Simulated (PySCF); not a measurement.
The calculation's input:

```
{"job": {"kind": "uv", "xc": "CAM-B3LYP", "basis": "def2-SVPD", "nstates": 8, "ntriplets": 3}, "charge": -1, "multiplicity": 1}
C      1.882937    -0.621506     0.365039
C      1.041109    -0.291932    -0.600963
C     -0.204772     0.470911    -0.440072
Se    -0.186880     2.082338    -1.548817
C     -1.507213    -0.262697    -0.308704
C     -0.950806     0.505908     0.852529
H      2.797933    -1.159071     0.165522
H      1.707487    -0.355544     1.395441
H      1.272242    -0.541714    -1.630265
H     -2.369951     0.141423    -0.817752
H     -1.480805    -1.346110    -0.269540
H     -0.564078    -0.050874     1.696874
H     -1.441591     1.429354     1.122980
```

Command:

```sh
OMP_NUM_THREADS=1 python probes_run.py task.json out
```

Geometry: GFN2-xTB.

All numbers below come from PySCF, CAM-B3LYP/def2-SVPD, SCF density, gas phase.

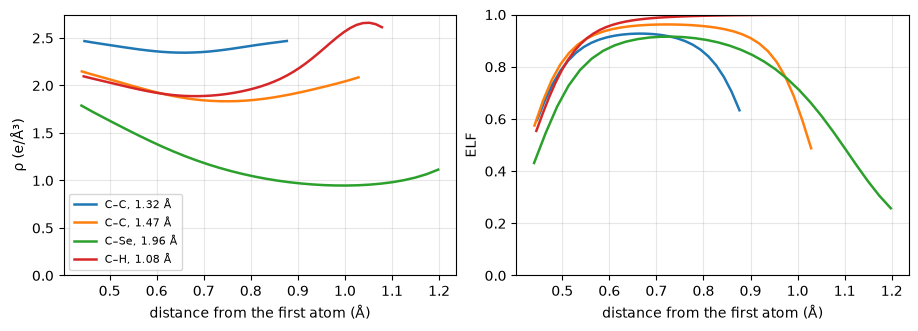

C$_{5}$H$_{7}$Se (SMILES C=CC1([Se-])CC1) (charge −1). Total electron density and ELF along straight lines between neighbouring atoms. The curves leave out the atomic cores.

What can be read from the curves?

C–C (1.32 Å): the density is about 2.3 e/Å³ at the midpoint; the ELF peaks at about 0.95 between the atoms: a multiple bond.
C–C (1.47 Å): the density is about 1.8 e/Å³ at the midpoint; the ELF peaks at about 0.95 between the atoms; a covalent bond.
C–Se (1.96 Å): ρ at the midpoint is about 0.95 e/Å³; the ELF peaks at about 0.90 between the atoms; a shared electron pair.
C–H (1.08 Å): the density is about 2 e/Å³ at the midpoint; the ELF climbs to about 1 towards the hydrogen, as it does in any bond to H; an ordinary covalent bond to hydrogen.

Cost: the TDDFT CAM-B3LYP/def2-SVPD run behind this (13 atoms in its input) took 40 s of wall time on one thread of Arm Neoverse V1, with a peak memory of 0.88 GiB. The host was shared with other jobs.
